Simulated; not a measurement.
# HfGeW4: what a guessed cell relaxes into, part 2 of 3

The task: take a trial cell of HfGeW4 to zero force and stress.

DFT PBE, scalar-relativistic, plane waves, PAW.

**3. Coarse relaxation**

input.yaml: that of step 2 with these lines changed.

```diff
@@ -25 +25,6 @@
   eigenvalues: true
+relax:
+  adjacent_minimum: "off"
+  f_tol: 0.04
+  max_steps: 70
+  cell: { stress_tol: 0.4 }
```

Command:

```bash
$ dft run input.yaml --threads 1 --pin off --max-ram 2560MiB --backend cpu --events-out ev --progress --plain --runs-dir out
```

The log of the run:

```text
Warning: RAYON_NUM_THREADS=1 ignored (pool sized by the plan → 1); use --threads N
Engine: dft, x86_64-unknown-linux-gnu
Pseudopotentials: kind: paw
Pseudopotential: Hf, paw, valence charge 26, recommended cutoff 420 eV (normal), Hf.paw
Pseudopotential: Ge, paw, valence charge 14, recommended cutoff 420 eV (normal), Ge.paw
Pseudopotential: W, paw, valence charge 14, recommended cutoff 420 eV (normal), W.paw
Functional definition: PBE
  parameter kappa = 0.804
  parameter beta = 0.06672455060314922
  exchange = pbe_x(kappa = kappa, mu = beta*pi^2/3)
  correlation = pbe_c(beta = beta)
Crystal: 6 atoms, lattice volume = 130.208 Å³
Basis set: ecut = 420 eV, 2545 PW (Γ), exchange–correlation on 80×80×80 points (8 copies of the dense FFT grid, shifted against one another)
Bands: 58, of which v1, the nominal top of the filled ones, is band 48 counted from 1 (47 counted from 0)
Symmetry: 16 space group operations
Space group: I4/mmm (ITA 139), of the structure as read, at distance tolerance 5.1e-5 Å
k-points: 13 of 64
Non-local potential: Hf, projectors of the file, l = 0: 3, l = 1: 2, l = 2: 2, l = 3: 3
Non-local potential: Ge, projectors of the file, l = 0: 2, l = 1: 2, l = 2: 3, l = 3: 1
Non-local potential: W, projectors of the file, l = 0: 3, l = 1: 2, l = 2: 2, l = 3: 1
PAW form: soft (Blöchl's): semilocal exchange-correlation on the pseudo side does not see the compensation charge
PAW one-centre angular grid: Hf, 590 points (default); XC on 64 Gauss nodes
PAW one-centre angular grid: Ge, 590 points (default); XC on 64 Gauss nodes
PAW one-centre angular grid: W, 590 points (default); XC on 64 Gauss nodes
Initial density: superposition of atomic densities (neutral atoms: chi_scale 0, normalization atom), corrected by the library's trained network
Initial wavefunctions: pseudopotential atomic-orbital guess
Functional: x = pbe(κ = 0.804, μ = 0.2195149727645171), c = pbe(β = 0.06672455060314922)
SCF iter   1: F=—  HF=-61535.067568 eV  |F-HF|=—  |Δ(HF+E_count)|=         —  Δρ=1.92e-2  dr2=1.68e0  ethr=1.77e-3  ⟨swp⟩=5.6  Hψ=2900  notcnv=0
preconditioner: auto → Kerker (q_TF=auto, 2.593 Å⁻¹)  [metal: Δε(μ)=0.067 eV  Ē_g=7.401 eV  σ=0.100 eV  W_gap=0.36  n_scr=42 (ndim 8)  ℏωp=22.1 eV  f_vac=0.000  D(μ)=5.67/eV (n_scr^D=46)]
SCF iter   2: F=—  HF=-61534.872684 eV  |F-HF|=—  |Δ(HF+E_count)|=   1.95e-1  Δρ=9.55e-3  dr2=3.76e-1  ethr=1.75e-3  ⟨swp⟩=1.8  Hψ=891  notcnv=0  defer=13
SCF iter   3: F=—  HF=-61534.833910 eV  |F-HF|=—  |Δ(HF+E_count)|=   3.88e-2  Δρ=3.49e-3  dr2=1.22e-2  ethr=3.92e-4  ⟨swp⟩=2.0  Hψ=1114  notcnv=0  defer=25
SCF iter   4: F=—  HF=-61534.812331 eV  |F-HF|=—  |Δ(HF+E_count)|=   2.16e-2  Δρ=2.21e-3  dr2=4.89e-3  ethr=1.27e-5  ⟨swp⟩=3.0  Hψ=1349  notcnv=0  defer=25
SCF iter   5: F=—  HF=-61534.812377 eV  |F-HF|=—  |Δ(HF+E_count)|=   4.62e-5  Δρ=8.05e-4  dr2=1.09e-3  ethr=5.10e-6  ⟨swp⟩=2.1  Hψ=1291  notcnv=0  defer=25
SCF iter   6: F=—  HF=-61534.811981 eV  |F-HF|=—  |Δ(HF+E_count)|=   3.96e-4  Δρ=2.69e-4  dr2=1.15e-4  ethr=1.13e-6  ⟨swp⟩=2.0  Hψ=1206  notcnv=0  defer=25
SCF iter   7: F=—  HF=-61534.811951 eV  |F-HF|=—  |Δ(HF+E_count)|=   2.99e-5  Δρ=8.01e-5  dr2=9.22e-6  ethr=1.19e-7  ⟨swp⟩=2.0  Hψ=1292  notcnv=0  defer=25
SCF iter   8: F=—  HF=-61534.811950 eV  |F-HF|=—  |Δ(HF+E_count)|=   7.67e-7  Δρ=2.73e-5  dr2=1.24e-6  ethr=9.61e-9  ⟨swp⟩=2.0  Hψ=1101  notcnv=0  defer=33
SCF iter   9: F=-61534.811950 eV  HF=-61534.811950 eV  |F-HF|=3.74e-9  |Δ(HF+E_count)|=   2.84e-7  Δρ=6.41e-6  dr2=6.37e-8  ethr=1.04e-10  ⟨swp⟩=8.5  Hψ=3377  notcnv=0
SCF 1 converged in 9 iterations: F = -61534.811950 eV  dr2 = 6.37e-8
relax step   1: F+E_penalty+E_count = -61534.81195007 eV  Δ(F+E_penalty+E_count) = +0.000e0 eV  max|allowed force component| = 1.369e1 eV/Å  Δτ_max = 0.0000 Å  P = +35.195 GPa  Ω = 130.208 Å³  (9 SCF iters, dr2 threshold 1.00e-7 eV, accepted)
Crystal: 6 atoms, lattice volume = 139.961 Å³
Basis set: ecut = 420 eV, 2741 PW (Γ), exchange–correlation on 80×80×80 points (8 copies of the dense FFT grid, shifted against one another)
Initial density: handed on by an earlier stage of this run
Initial wavefunctions: those handed on with the density
SCF iter   1: F=—  HF=-61540.719360 eV  |F-HF|=—  |Δ(HF+E_count)|=         —  Δρ=3.26e-2  dr2=3.26e0  ethr=3.10e-3  ⟨swp⟩=8.2  Hψ=3374  notcnv=0
preconditioner: auto → Kerker (q_TF=auto, 2.562 Å⁻¹)  [metal: Δε(μ)=0.070 eV  Ē_g=6.961 eV  σ=0.100 eV  W_gap=0.37  n_scr=46 (ndim 8)  ℏωp=21.3 eV  f_vac=0.000  D(μ)=9.31/eV (n_scr^D=102)]
SCF iter   2: F=—  HF=-61540.300668 eV  |F-HF|=—  |Δ(HF+E_count)|=   4.19e-1  Δρ=1.74e-2  dr2=9.13e-1  ethr=3.10e-3  ⟨swp⟩=2.1  Hψ=971  notcnv=0  defer=18
SCF iter   3: F=—  HF=-61540.132227 eV  |F-HF|=—  |Δ(HF+E_count)|=   1.68e-1  Δρ=2.60e-3  dr2=1.33e-2  ethr=9.51e-4  ⟨swp⟩=2.5  Hψ=1139  notcnv=0  defer=28
SCF iter   4: F=—  HF=-61540.126040 eV  |F-HF|=—  |Δ(HF+E_count)|=   6.19e-3  Δρ=1.98e-3  dr2=7.83e-3  ethr=1.39e-5  ⟨swp⟩=3.0  Hψ=1692  notcnv=0  defer=28
SCF iter   5: F=—  HF=-61540.123592 eV  |F-HF|=—  |Δ(HF+E_count)|=   2.45e-3  Δρ=8.91e-4  dr2=2.04e-3  ethr=8.16e-6  ⟨swp⟩=2.0  Hψ=991  notcnv=0  defer=28
SCF iter   6: F=—  HF=-61540.122955 eV  |F-HF|=—  |Δ(HF+E_count)|=   6.37e-4  Δρ=2.29e-4  dr2=1.49e-4  ethr=2.13e-6  ⟨swp⟩=2.0  Hψ=1286  notcnv=0  defer=28
SCF iter   7: F=—  HF=-61540.122882 eV  |F-HF|=—  |Δ(HF+E_count)|=   7.38e-5  Δρ=9.80e-5  dr2=1.29e-5  ethr=1.55e-7  ⟨swp⟩=2.0  Hψ=1293  notcnv=0  defer=28
SCF iter   8: F=—  HF=-61540.122869 eV  |F-HF|=—  |Δ(HF+E_count)|=   1.27e-5  Δρ=2.62e-5  dr2=9.68e-7  ethr=1.34e-8  ⟨swp⟩=2.0  Hψ=1282  notcnv=0  defer=28
SCF iter   9: F=-61540.122870 eV  HF=-61540.122870 eV  |F-HF|=9.23e-8  |Δ(HF+E_count)|=   8.06e-7  Δρ=1.14e-5  dr2=1.65e-7  ethr=6.25e-10  ⟨swp⟩=12.2  Hψ=3988  notcnv=0
the search or the solves at the SCF's close seem to have found levels that the self-consistency loop had missed (the run counts 1). By its estimate they hold under 1e-12 electrons; where the run keeps them, the occupations were computed again with them
SCF 2 converged in 9 iterations: F = -61540.122870 eV  dr2 = 1.65e-7
relax step   2: F+E_penalty+E_count = -61540.12286973 eV  Δ(F+E_penalty+E_count) = -5.311e0 eV  max|allowed force component| = 1.128e0 eV/Å  Δτ_max = 0.1225 Å  P = +2.008 GPa  Ω = 139.961 Å³  energy of the carried Pulay correction = -3.926e-3 eV  (9 SCF iters, dr2 threshold 6.00e-7 eV, accepted)
Crystal: 6 atoms, lattice volume = 138.590 Å³
Basis set: ecut = 420 eV, 2733 PW (Γ), exchange–correlation on 80×80×80 points (8 copies of the dense FFT grid, shifted against one another)
iter 1 solved again at ethr=1.97e-4 eV; its pass at ethr=3.10e-3 eV (dr2=1.90e-1 eV) is discarded
SCF iter   1: F=—  HF=-61541.647435 eV  |F-HF|=—  |Δ(HF+E_count)|=         —  Δρ=1.05e-2  dr2=1.91e-1  ethr=1.97e-4  ⟨swp⟩=2.2  Hψ=4689  notcnv=0
preconditioner: auto → Kerker (q_TF=auto, 2.566 Å⁻¹)  [metal: Δε(μ)=0.015 eV  Ē_g=6.787 eV  σ=0.100 eV  W_gap=0.08  n_scr=38 (ndim 8)  ℏωp=21.4 eV  f_vac=0.000  D(μ)=10.96/eV (n_scr^D=126)]
SCF iter   2: F=—  HF=-61541.611556 eV  |F-HF|=—  |Δ(HF+E_count)|=   3.59e-2  Δρ=6.07e-3  dr2=7.13e-2  ethr=1.97e-4  ⟨swp⟩=1.4  Hψ=794  notcnv=0
SCF iter   3: F=—  HF=-61541.593477 eV  |F-HF|=—  |Δ(HF+E_count)|=   1.81e-2  Δρ=8.74e-4  dr2=1.05e-3  ethr=7.43e-5  ⟨swp⟩=2.0  Hψ=1313  notcnv=0
SCF iter   4: F=—  HF=-61541.593540 eV  |F-HF|=—  |Δ(HF+E_count)|=   6.35e-5  Δρ=3.79e-4  dr2=2.09e-4  ethr=1.09e-6  ⟨swp⟩=2.5  Hψ=1444  notcnv=0
SCF iter   5: F=—  HF=-61541.593380 eV  |F-HF|=—  |Δ(HF+E_count)|=   1.60e-4  Δρ=1.74e-4  dr2=6.39e-5  ethr=2.18e-7  ⟨swp⟩=3.0  Hψ=1560  notcnv=0
SCF iter   6: F=—  HF=-61541.593364 eV  |F-HF|=—  |Δ(HF+E_count)|=   1.58e-5  Δρ=6.00e-5  dr2=6.03e-6  ethr=6.65e-8  ⟨swp⟩=2.0  Hψ=1260  notcnv=0
SCF iter   7: F=—  HF=-61541.593365 eV  |F-HF|=—  |Δ(HF+E_count)|=   1.22e-6  Δρ=3.07e-5  dr2=1.50e-6  ethr=6.28e-9  ⟨swp⟩=2.1  Hψ=1353  notcnv=0
SCF iter   8: F=-61541.593364 eV  HF=-61541.593364 eV  |F-HF|=2.70e-8  |Δ(HF+E_count)|=   5.91e-7  Δρ=8.93e-6  dr2=1.23e-7  ethr=6.25e-10  ⟨swp⟩=8.7  Hψ=3890  notcnv=0
the search or the solves at the SCF's close seem to have found levels that the self-consistency loop had missed (the run counts 1). By its estimate they hold under 1e-12 electrons; where the run keeps them, the occupations were computed again with them
SCF 3 converged in 8 iterations: F = -61541.593364 eV  dr2 = 1.23e-7
relax step   3: F+E_penalty+E_count = -61541.59336446 eV  Δ(F+E_penalty+E_count) = -1.470e0 eV  max|allowed force component| = 1.871e-1 eV/Å  Δτ_max = 0.0222 Å  P = +0.274 GPa  Ω = 138.590 Å³  energy of the carried Pulay correction = -3.391e-3 eV  (8 SCF iters, dr2 threshold 6.00e-7 eV, accepted)
[... from here on, the SCF cycles and remarks between the steps are left out ...]
relax step   4: F+E_penalty+E_count = -61542.70101329 eV  Δ(F+E_penalty+E_count) = -1.108e0 eV  max|allowed force component| = 1.343e-1 eV/Å  Δτ_max = 0.0074 Å  P = +1.354 GPa  Ω = 135.056 Å³  energy of the carried Pulay correction = -1.987e-3 eV  (8 SCF iters, dr2 threshold 6.00e-7 eV, accepted)
relax step   5: F+E_penalty+E_count = -61543.45373643 eV  Δ(F+E_penalty+E_count) = -7.527e-1 eV  max|allowed force component| = 6.911e-2 eV/Å  Δτ_max = 0.0055 Å  P = +3.369 GPa  Ω = 132.328 Å³  energy of the carried Pulay correction = -8.781e-4 eV  (8 SCF iters, dr2 threshold 6.00e-7 eV, accepted)
relax step   6: F+E_penalty+E_count = -61543.62363391 eV  Δ(F+E_penalty+E_count) = -1.699e-1 eV  max|allowed force component| = 2.552e-1 eV/Å  Δτ_max = 0.0140 Å  P = +2.206 GPa  Ω = 135.178 Å³  energy of the carried Pulay correction = -2.036e-3 eV  (9 SCF iters, dr2 threshold 6.00e-7 eV, accepted)
relax step   7: F+E_penalty+E_count = -61543.64172870 eV  Δ(F+E_penalty+E_count) = -1.809e-2 eV  max|allowed force component| = 2.342e-2 eV/Å  Δτ_max = 0.0006 Å  P = -0.177 GPa  Ω = 137.615 Å³  energy of the carried Pulay correction = -3.007e-3 eV  (8 SCF iters, dr2 threshold 6.00e-7 eV, accepted)
relax step   8: F+E_penalty+E_count = -61543.64223961 eV  Δ(F+E_penalty+E_count) = -5.109e-4 eV  max|allowed force component| = 1.894e-2 eV/Å  Δτ_max = 0.0006 Å  P = +0.002 GPa  Ω = 137.393 Å³  energy of the carried Pulay correction = -2.919e-3 eV  (6 SCF iters, dr2 threshold 6.00e-7 eV, accepted)
relax step   9: F+E_penalty+E_count = -61543.66678885 eV  Δ(F+E_penalty+E_count) = -2.455e-2 eV  max|allowed force component| = 2.131e-2 eV/Å  Δτ_max = 0.0000 Å  P = +0.294 GPa  Ω = 137.393 Å³  stress off target by 4.70e-1 GPa  SCF on the basis re-selected at this cell (its energy is not comparable with the rows above)  (9 SCF iters)
relax step  10: F+E_penalty+E_count = -61543.66724797 eV  Δ(F+E_penalty+E_count) = -4.591e-4 eV  max|allowed force component| = 4.399e-2 eV/Å  Δτ_max = 0.0006 Å  P = -0.201 GPa  Ω = 138.113 Å³  energy of the carried Pulay correction = -1.898e-4 eV  (6 SCF iters, dr2 threshold 5.53e-7 eV, accepted)
relax step  11: F+E_penalty+E_count = -61543.66750247 eV  Δ(F+E_penalty+E_count) = -2.545e-4 eV  max|allowed force component| = 3.019e-3 eV/Å  Δτ_max = 0.0005 Å  P = +0.002 GPa  Ω = 137.903 Å³  energy of the carried Pulay correction = -1.338e-4 eV  (6 SCF iters, dr2 threshold 1.21e-7 eV, accepted)
iter 1 solved again at ethr=1.55e-8 eV; its pass at ethr=3.10e-3 eV (dr2=1.49e-5 eV) is discarded
SCF iter   1: F=—  HF=-61543.667560 eV  |F-HF|=—  |Δ(HF+E_count)|=         —  Δρ=1.10e-4  dr2=3.62e-7  ethr=1.55e-8  ⟨swp⟩=3.8  Hψ=5038  notcnv=0
preconditioner: auto → Kerker (q_TF=auto, 2.568 Å⁻¹)  [metal: Δε(μ)=0.019 eV  Ē_g=6.735 eV  σ=0.100 eV  W_gap=0.11  n_scr=36 (ndim 8)  ℏωp=21.4 eV  f_vac=0.000  D(μ)=10.18/eV (n_scr^D=102)]
SCF iter   2: F=—  HF=-61543.667612 eV  |F-HF|=—  |Δ(HF+E_count)|=   5.17e-5  Δρ=5.57e-5  dr2=9.95e-8  ethr=3.78e-10  ⟨swp⟩=2.0  Hψ=930  notcnv=0
SCF iter   3: F=—  HF=-61543.667641 eV  |F-HF|=—  |Δ(HF+E_count)|=   2.90e-5  Δρ=4.30e-6  dr2=4.77e-9  ethr=1.04e-10  ⟨swp⟩=2.0  Hψ=1053  notcnv=0
iter 4 did not close the SCF: its close was put off for the readings that it lacked (scf_convergence_deferred on its scf_iter line)
SCF iter   4: F=-61543.667641 eV  HF=-61543.667641 eV  |F-HF|=8.29e-10  |Δ(HF+E_count)|=   1.37e-7  Δρ=5.87e-7  dr2=5.26e-10  ethr=4.97e-12  ⟨swp⟩=3.0  Hψ=1399  notcnv=0
iter 5 did not close the SCF: its close was put off for the readings that it lacked (scf_convergence_deferred on its scf_iter line)
SCF iter   5: F=-61543.667641 eV  HF=-61543.667641 eV  |F-HF|=2.91e-11  |Δ(HF+E_count)|=  8.88e-10  Δρ=2.00e-7  dr2=8.41e-11  ethr=1.00e-12  ⟨swp⟩=2.2  Hψ=1194  notcnv=0
SCF iter   6: F=-61543.667641 eV  HF=-61543.667641 eV  |F-HF|=2.18e-11  |Δ(HF+E_count)|=  6.55e-11  Δρ=8.17e-8  dr2=9.85e-12  ethr=1.00e-12  ⟨swp⟩=2.2  Hψ=1830  notcnv=0
SCF 12 converged in 6 iterations: F = -61543.667641 eV  dr2 = 9.85e-12
relax step  12: F+E_penalty+E_count = -61543.66764129 eV  Δ(F+E_penalty+E_count) = -1.388e-4 eV  max|allowed force component| = 3.038e-3 eV/Å  Δτ_max = 0.0000 Å  P = +0.001 GPa  Ω = 137.903 Å³  stress off target by 3.46e-3 GPa  SCF on the basis re-selected at this cell (its energy is not comparable with the rows above)  (6 SCF iters)
basis re-selected at this cell: Δ(F+E_penalty+E_count) = -1.388e-4 eV, ΔP = -0.001 GPa vs the last step (what re-selecting the basis moved, of the pressure what is left beyond the Pulay correction that the steps carried, after the strain that the cell walked since its last selection, with what the two solves' SCF thresholds leave and, on support functions, any second-order correction that the steps lacked; it is no measure of the basis error at this ecutwfc). This SCF's stress stands 3.46e-3 GPa from its target on what of the cell is left free (relax.cell.stress_tol is 4.00e-1 GPa) and its largest allowed force component is 3.04e-3 eV/Å (relax.f_tol is 4.00e-2 eV/Å): within both
SCF converged after 6 iterations
Free energy (F): -61543.667641 eV
Harris-Foulkes:  -61543.667641 eV  (|F-HF|=2.18e-11)
Internal energy: -61543.616720 eV  (E = F + TS)
E sigma→0 (E₀):  -61543.642181 eV
Entropy (-TS):   -0.050921 eV (-8.487 meV/atom)
Fermi energy:    13.953278 eV
--- Per-component energies (eV) ---
  E_band       = -955.999152
  E_kinetic    = 2330.214364
  E_local      = -13432.968816  (includes V_loc(G=0)·N_el)
  E_nonlocal   = -812.763033
  E_hartree    = 5814.025300
  E_xc         = -1434.640217
  E_vxc        = -1274.369421  (∫ρ·V_xc dr)
  E_paw        = -43199.502501  (= ΣΔE_a)
  E_vpaw       = 605.837215  (= ΣTr[D̂ρ^β])
  E_aug_tail   = 0.000105  (compensation charges beyond the density's cutoff)
  E_ewald      = -10807.981923
  E_smearing   = -0.050921  (= −TS)
  E_closure    = -0.000000  (closes the sum)
  Σ components = -61543.667641   (vs F -61543.667641, Δ=0.00e0)
--- Forces (eV/Å), atoms counted from 1 ---
  atom   1  Hf     0.00000000     0.00000000     0.00000000
  atom   2  Ge     0.00000000     0.00000000    -0.00000000
  atom   3  W     -0.00303850    -0.00000000     0.00000000
  atom   4  W      0.00303850     0.00000000     0.00000000
  atom   5  W      0.00000000    -0.00303850    -0.00000000
  atom   6  W     -0.00000000     0.00303850     0.00000000
  max |Σ_I F_I| component: 1.39e-17 eV/Å
--- Stress (GPa, compression-positive) ---
        0.000155       0.000000      -0.000000
        0.000000       0.000155       0.000000
       -0.000000      -0.000000       0.003460
  P = ⅓ Tr σ = 0.0013 GPa (0.013 kbar)
--- Band table (eV; the first three rows and the last of 13) ---
  k-point 0: bands = ["-60.1436", "-60.0886", "-59.9118", "-59.9118", "-46.9265", "-25.3847", "-25.2087", "-24.6211", "-24.3816", "-24.3816", "-24.2393", "-24.0659", "-24.0659", "-24.0579", "-23.9800", "-23.5685", "-23.5685", "-15.8425", "-15.8049", "-15.8049", "-10.4633", "-10.4633", "-10.4473", "-10.4055", "-10.4055", "3.0374", "3.0374", "3.0835", "3.0955", "3.0975", "3.1038", "3.1038", "4.8581", "8.3569", "9.9567", "10.2359", "10.2359", "10.2849", "10.7371", "11.6799", "12.3829", "12.3829", "12.5972", "12.7092", "12.7195", "12.9416", "13.9206", "13.9206", "14.0001", "14.0001", "14.9913", "14.9913", "15.3529", "15.3529", "16.2666", "17.0734", "17.3298", "17.5772"]
  k-point 1: bands = ["-60.1433", "-60.0888", "-59.9121", "-59.9116", "-46.9265", "-25.3925", "-25.2219", "-24.6219", "-24.3858", "-24.3768", "-24.2344", "-24.0668", "-24.0650", "-24.0623", "-23.9791", "-23.5561", "-23.5498", "-15.8425", "-15.8165", "-15.8154", "-10.4633", "-10.4633", "-10.4473", "-10.4055", "-10.4055", "3.0357", "3.0361", "3.0841", "3.0955", "3.0973", "3.1031", "3.1033", "5.0161", "8.2129", "9.8390", "10.3589", "10.4699", "10.6368", "10.8918", "11.6160", "12.1901", "12.4062", "12.4280", "12.4906", "12.6298", "13.1804", "13.7601", "14.0584", "14.1162", "14.1750", "14.4804", "15.0195", "15.3179", "15.3235", "16.1003", "16.3546", "16.5576", "16.8813"]
  k-point 2: bands = ["-60.1430", "-60.0890", "-59.9123", "-59.9114", "-46.9265", "-25.4003", "-25.2347", "-24.6227", "-24.3898", "-24.3720", "-24.2296", "-24.0677", "-24.0668", "-24.0641", "-23.9782", "-23.5437", "-23.5313", "-15.8424", "-15.8281", "-15.8260", "-10.4633", "-10.4633", "-10.4473", "-10.4055", "-10.4055", "3.0340", "3.0347", "3.0846", "3.0956", "3.0972", "3.1023", "3.1028", "5.1909", "8.0664", "9.7361", "10.3473", "10.8433", "11.0557", "11.2415", "11.5532", "11.8324", "12.3992", "12.5205", "12.6168", "12.6876", "12.9402", "13.4067", "13.4143", "13.6110", "14.5325", "14.7241", "14.7370", "15.5051", "15.8976", "15.9145", "15.9857", "16.0706", "16.5239"]
  k-point 12: bands = ["-60.1426", "-60.0895", "-59.9118", "-59.9118", "-46.9265", "-25.3751", "-25.2183", "-24.6248", "-24.3811", "-24.3811", "-24.2194", "-24.0753", "-24.0654", "-24.0654", "-23.9769", "-23.5710", "-23.5710", "-15.8428", "-15.8048", "-15.8048", "-10.4634", "-10.4632", "-10.4473", "-10.4055", "-10.4055", "3.0371", "3.0371", "3.0843", "3.0949", "3.0970", "3.1037", "3.1037", "5.2709", "8.5155", "9.5522", "9.7748", "10.3506", "10.3506", "10.9603", "11.2877", "11.2877", "12.1777", "12.7221", "12.7272", "13.2357", "13.2357", "13.6371", "13.6371", "13.7854", "13.9980", "14.6344", "15.2062", "15.2062", "15.6763", "16.4863", "16.4863", "16.9796", "17.6942"]
--- Relaxed structure (10 steps of the walk, 10 accepted, 2 SCFs on fresh bases) ---
  F+E_penalty+E_count = -61543.66764129 eV   max|allowed force component| = 3.038e-3 eV/Å   (the final SCF, on the basis selected at the relaxed cell)
  cell:  # Å, volume = 137.9033 Å³
    - [-3.7811871955152307, 3.7811871955152307, 2.4113398630373983]
    - [3.7811871955152307, -3.7811871955152307, 2.4113398630373983]
    - [3.7811871955152307, 3.7811871955152307, -2.4113398630373983]
  atoms:
    - { symbol: Hf, position: [-3.461462069132217e-19, 4.360897094969703e-19, 8.99435025837486e-20] }
    - { symbol: Ge, position: [0.5, 0.5, 8.994350258374802e-20] }
    - { symbol: W, position: [-3.461462069132218e-19, 0.3472214364950143, 0.3472214364950143] }
    - { symbol: W, position: [-3.46146206913222e-19, 0.6527785635049856, 0.6527785635049856] }
    - { symbol: W, position: [0.3472214364950143, 4.360897094969738e-19, 0.3472214364950143] }
    - { symbol: W, position: [0.6527785635049856, 4.360897094969737e-19, 0.6527785635049856] }
```

It took 2.9 min on 1 thread of Intel Xeon at 2.50GHz (Skylake/Cascade Lake), shared host; peak memory 0.51 GiB.

Relaxation path:

| step | E - E(step 1) (eV/cell) | largest force component (eV/Å) | pressure (GPa) | volume (Å³) |
| --- | --- | --- | --- | --- |
| 1 | 0.0000 | 13.6903 | 35.20 | 130.21 |
| 2 | -5.3109 | 1.1278 | 2.01 | 139.96 |
| 3 | -6.7814 | 0.1871 | 0.27 | 138.59 |
| 4 | -7.8891 | 0.1343 | 1.35 | 135.06 |
| 5 | -8.6418 | 0.0691 | 3.37 | 132.33 |
| 6 | -8.8117 | 0.2552 | 2.21 | 135.18 |
| 7 | -8.8298 | 0.0234 | -0.18 | 137.62 |
| 8 | -8.8303 | 0.0189 | 0.00 | 137.39 |
| 9 | -8.8548 | 0.0213 | 0.29 | 137.39 |
| 10 | -8.8553 | 0.0440 | -0.20 | 138.11 |
| 11 | -8.8556 | 0.0030 | 0.00 | 137.90 |
| 12 | -8.8557 | 0.0030 | 0.00 | 137.90 |

Step 1 is the start. Steps 9, 12 each repeat the geometry before them on a plane-wave basis chosen anew, so the energy can jump there without any move.

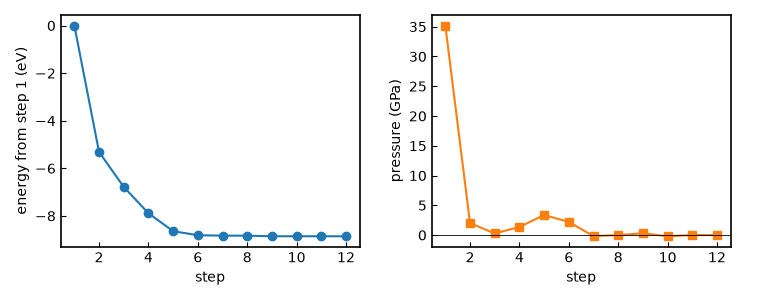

Energy and pressure along the relaxation.

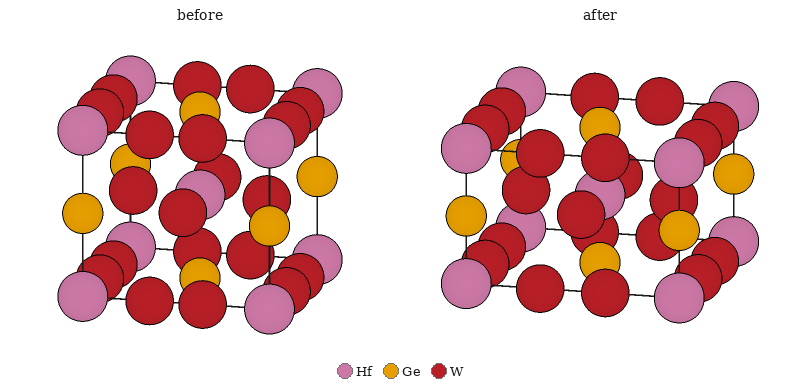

The structure before (left) and after (right) the relaxation, drawn at the same scale.

Lengths and angles in the start's conventional setting:

|  | before | after | change |
| --- | --- | --- | --- |
| a (Å) | 6.630 | 7.562 | +14.1 % |
| b (Å) | 6.630 | 7.562 | +14.1 % |
| c (Å) | 5.925 | 4.823 | -18.6 % |
| volume (Å³/atom) | 21.70 | 22.98 | +5.9 % |
| shortest distance (Å) | 1.881 | 2.311 | +22.8 % |
| space group (0.01 Å) | I4/mmm | I4/mmm | same |

Forces and stress were held to the start's 16 operations: a distortion of lower symmetry was not tested.

(Continued in part 3 of 3.)
